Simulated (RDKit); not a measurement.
# C3H4Cl2 (SMILES CC=C(Cl)Cl): MMFF94

We compute a geometry optimisation of C3H4Cl2. Input form: a Python script.

The results are computed with RDKit 2026.09.1.

**1. Starting point**

C3H4Cl2 has 9 atoms, charge 0, and is taken as a singlet. SMILES: `CC=C(Cl)Cl`. Geometry: relaxed at GFN2-xTB. The run starts from this shape.

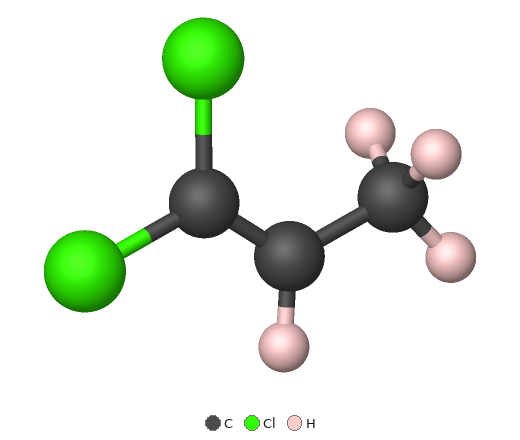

Viewed from a chosen angle; carbon dark grey, chlorine green, hydrogen pink.

**2. A geometry optimisation at MMFF94**

The input, mol.sdf:

```

     RDKit          3D

  9  8  0  0  0  0  0  0  0  0999 V2000
    0.2362   -1.1758    0.0340 C   0  0  0  0  0  0  0  0  0  0  0  0
    0.3519    0.2751    0.3710 C   0  0  0  0  0  0  0  0  0  0  0  0
   -0.4028    1.2130   -0.1833 C   0  0  0  0  0  0  0  0  0  0  0  0
   -1.6091    0.8591   -1.3592 Cl  0  0  0  0  0  0  0  0  0  0  0  0
   -0.2665    2.8852    0.2080 Cl  0  0  0  0  0  0  0  0  0  0  0  0
   -0.7720   -1.5344    0.2358 H   0  0  0  0  0  0  0  0  0  0  0  0
    0.9417   -1.7586    0.6170 H   0  0  0  0  0  0  0  0  0  0  0  0
    0.4333   -1.3372   -1.0247 H   0  0  0  0  0  0  0  0  0  0  0  0
    1.0873    0.5736    1.1014 H   0  0  0  0  0  0  0  0  0  0  0  0
  2  1  1  0
  3  2  2  0
  4  3  1  0
  5  3  1  0
  6  1  1  0
  7  1  1  0
  8  1  1  0
  9  2  1  0
M  END
$$$$
```

The input, run.py:

```python
import json
import numpy as np
from rdkit import Chem
from rdkit.Chem import AllChem

m = Chem.MolFromMolFile("mol.sdf", removeHs=False)
symbols = [a.GetSymbol() for a in m.GetAtoms()]
start = m.GetConformer().GetPositions().copy()

props = AllChem.MMFFGetMoleculeProperties(m, mmffVariant="MMFF94")
ff = AllChem.MMFFGetMoleculeForceField(m, props)
e0 = ff.CalcEnergy()
print(f"start   E = {e0:.5f} kcal/mol")
path, flag, n = [], 1, 0
while flag and n < 2000:
    flag = ff.Minimize(maxIts=20, forceTol=0.0001)
    n += 20
    path.append((n, ff.CalcEnergy(), m.GetConformer().GetPositions().tolist()))
    print(f"{n:5d}   E = {path[-1][1]:.5f} kcal/mol")
print("converged" if flag == 0 else "iteration limit reached")
final = m.GetConformer().GetPositions()
for a, p in zip(symbols, final):
    print(f"{a:<2} {p[0]:11.5f} {p[1]:11.5f} {p[2]:11.5f}")
print(f"energy gained {e0 - path[-1][1]:.4f} kcal/mol")
json.dump(dict(symbols=symbols, start=start.tolist(), start_energy=e0, energy=path[-1][1], final=final.tolist(), path=path, success=flag == 0), open("results.json", "w"))
```

Run with:

```console
$ python run.py
```

The log of the run:

```text
start   E = -1.72634 kcal/mol
   20   E = -2.85717 kcal/mol
   40   E = -3.05547 kcal/mol
   60   E = -3.70928 kcal/mol
   80   E = -3.98800 kcal/mol
  100   E = -4.01907 kcal/mol
  120   E = -4.01937 kcal/mol
  140   E = -4.01937 kcal/mol
  160   E = -4.01937 kcal/mol
converged
C      0.27288    -1.18329    -0.02006
C      0.39830     0.29415     0.17015
C     -0.53246     1.22874    -0.06743
Cl    -2.10942     0.86467    -0.66210
Cl    -0.16800     2.89506     0.22612
H     -0.70378    -1.49612    -0.39695
H      0.44281    -1.69233     0.93392
H      1.03202    -1.52825    -0.72915
H      1.36764     0.61739     0.54550
energy gained 2.2930 kcal/mol
```

Run time: 0.16 s. Hardware: 1 thread of Arm Neoverse V2, shared host.

Step by step:

```csv
step,energy from the first frame kept (eV)
20,0.0000
40,-0.0086
60,-0.0370
80,-0.0490
100,-0.0504
120,-0.0504
140,-0.0504
160,-0.0504
```

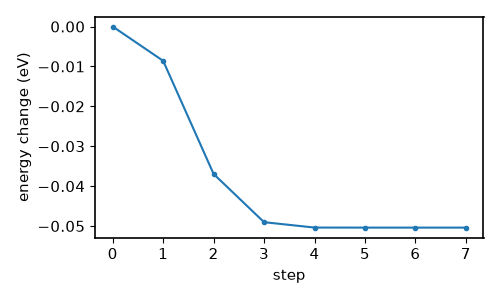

Energy along the run.

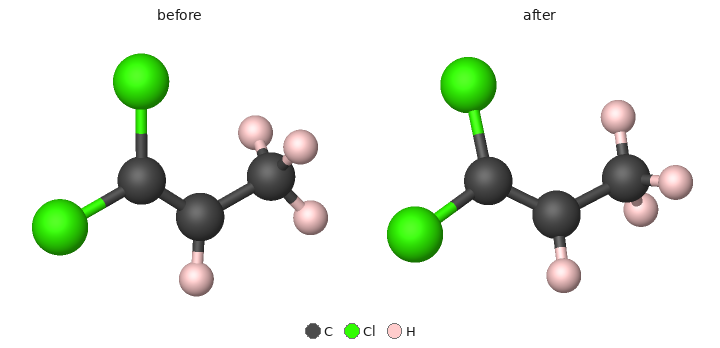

Before and after, at one scale.

After the run. Bond lengths: C1–C2 1.495 Å, C2–C3 1.340 Å, C3–Cl4 1.724 Å, C3–Cl5 1.731 Å, C1–H6 1.093 Å, C1–H7 1.095 Å, C1–H8 1.095 Å, C2–H9 1.089 Å. Some angles: C1–C2–C3 127.5°, C2–C3–Cl4 123.3°, C2–C3–Cl5 119.7°, Cl4–C3–Cl5 117.0°, C1–C2–H9 114.3°, C3–C2–H9 118.2°, C2–C1–H6 113.7°, C2–C1–H7 109.6°, C2–C1–H8 109.6°, H6–C1–H7 107.8°.

**3. Outcome**

Level: MMFF94.

```
                      quantity        value
steric energy (arbitrary zero)  -0.00641 Eh
```

**Reading.** At the final geometry: Bond lengths: C1–C2 1.495 Å, C2–C3 1.340 Å, C3–Cl4 1.724 Å, C3–Cl5 1.731 Å, C1–H6 1.093 Å, C1–H7 1.095 Å, C1–H8 1.095 Å, C2–H9 1.089 Å. Some angles: C1–C2–C3 127.5°, C2–C3–Cl4 123.3°, C2–C3–Cl5 119.7°, Cl4–C3–Cl5 117.0°, C1–C2–H9 114.3°, C3–C2–H9 118.2°, C2–C1–H6 113.7°, C2–C1–H7 109.6°, C2–C1–H8 109.6°, H6–C1–H7 107.8°. The optimisation took 160 steps and changed the energy by -0.099 eV.
